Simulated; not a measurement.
# How long are the bonds of Sc₀.₂₇₈Al₀.₇₂₂N?

A wurtzite-type alloy, Sc₀.₂₇₈Al₀.₇₂₂N, in a cell of 72 atoms. A PBE calculation by the program (a plane-wave cutoff of 420 eV and 2 × 2 × 2 k-points). The mixed sites were filled at random, and cell and atoms were relaxed.

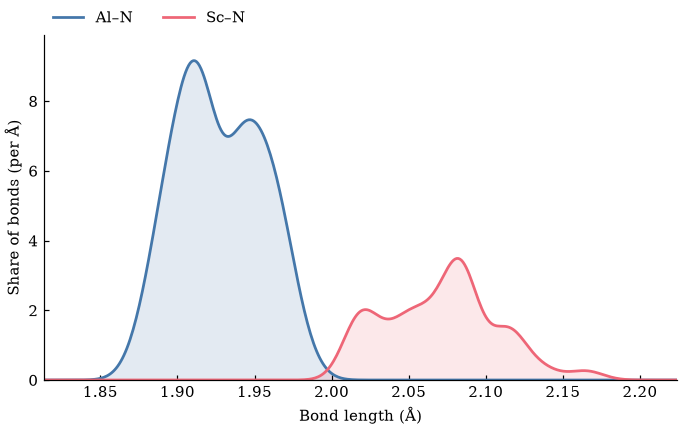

Al–N bonds average 1.927 Å and Sc–N bonds 2.071 Å. That is a difference of 0.14 Å between atoms that share one kind of site, so the atoms round them have to move. The mean over all bonds is 1.967 Å, though only 11 % of them come within 0.01 Å of it. The curves are smoothed by 0.011 Å.

The run (cell relaxation, PBE, Sc5Al13N18, 72 atoms, k-mesh 2×2×2, cutoff 420 eV) took 4 min on 4 threads of Arm Neoverse V2, shared host.
